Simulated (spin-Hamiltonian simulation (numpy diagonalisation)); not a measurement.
# Magnetometry of isolated spins: a carbon triplet

Computed from a spin Hamiltonian for a carbon triplet in a powder, as isolated centres without exchange between them. Spin S = 1; g = 2.0031; D = 203 MHz; E = 16.5 MHz. χ is taken as moment over field at 0.1 T.

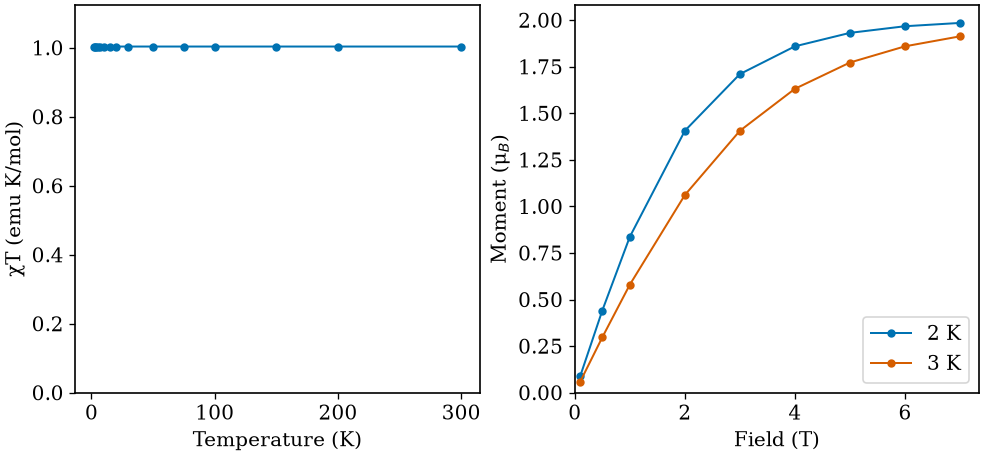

At 300 K χT is 1.004 emu K/mol, an effective moment of 2.83 μ_B. Free spins with S = 1 and these g values give the same: N_A μ_B² g² S(S + 1)/3k_B = 1.004. Down to 1.8 K it stays within 1 % of that value: Curie's law holds. At 2 K and 7 T the moment is 1.98 μ_B, close to the saturation value g S = 2.00 μ_B.
